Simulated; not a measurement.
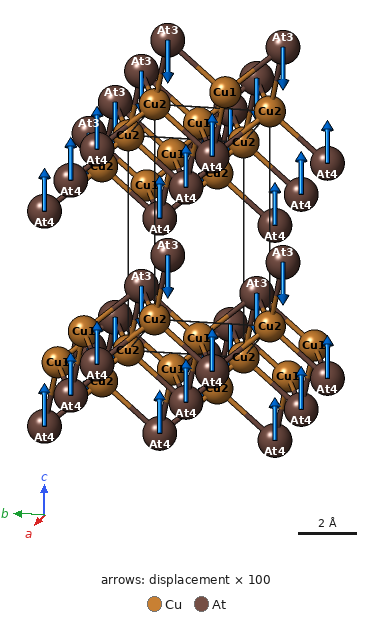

A relaxation of solid CuAt (built on the CuI-type type). The starting structure is drawn; blue arrows show the displacements (the part carried along by the change of the cell is left out), magnified 100 times.

The picture is a ball-and-stick view of the cell of the calculation, repeated 2 × 1 × 1 with one cell outlined, seen from a free direction.

Method: DFT PBEsol, scalar-relativistic, plane waves, PAW. Set-up: plane-wave cutoff 600 eV; k-point mesh 8 × 8 × 4; occupations gaussian; smearing width 0.05 eV; no spin polarisation; cell relaxed at fixed volume; force threshold 0.01 eV/Å; at most 40 steps.

Atoms of which element are displaced furthest, and by how much?

Astatine: up to 0.016 Å, against 0.000 Å for copper.

What did the optimiser do to the structure, and how much energy did it gain?

After 2 accepted moves (3 points after the start) the energy has fallen by 0.6 meV per atom. Largest force component: 0.018 eV/Å at the start, 0.00062 eV/Å at the end. The pressure goes from −0.64 to −0.35 GPa. At 1 point the geometry stayed and the basis and grid were re-selected for the new cell (energy shift of less than 0.05 meV per atom at most each time). The largest moves relative to the cell, 0.016 Å, are those of At3 and At4. At4 goes along +c. Cu stays in place. The drawn cell changes at constant volume: a = b 4.140 → 4.104 Å (−0.9 %), c 7.825 → 7.963 Å (+1.8 %). The space group stays P4/nmm (No. 129). The run took about 2.9 core-minutes on a shared host.

Limits of the set-up: the cutoff lies below the recommended one.
